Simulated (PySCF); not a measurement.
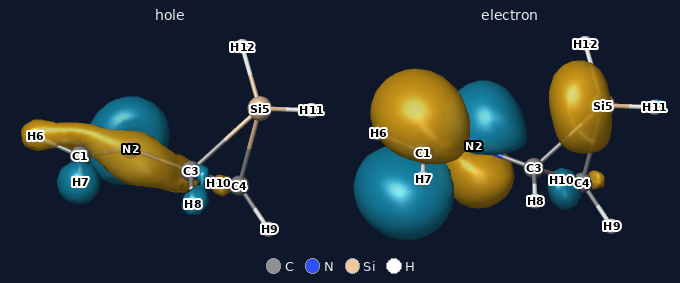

*C$_{3}$H$_{7}$NSi, SMILES `C=NC1C[SiH2]1`. Leading natural transition orbital pair of T₂ (TDA triplet states); the surfaces enclose about 70 % of each orbital's density.*

Computed with PySCF, B3LYP/6-31+G*, geometry: GFN2-xTB. No frequency check shows the geometry to be a minimum.

Give its energy and the atoms that hole and electron lie on.

Answer. 4.23 eV (293 nm), spin-forbidden from the singlet ground state; the leading pair carries 99 %; hole on N2 (58 %), C1 (12 %) and C3 (9 %), electron on C1 (38 %), N2 (32 %) and Si5 (10 %); their centroids lie 0.5 Å apart. In canonical orbitals it is mainly HOMO−1 → LUMO (79 %). The HOMO–LUMO gap is 5.46 eV.

The PySCF run took 100 s on 1 thread of Intel(R) Xeon(R) Platinum 8488C (Sapphire Rapids), with other jobs on the host, peak memory 0.62 GiB.
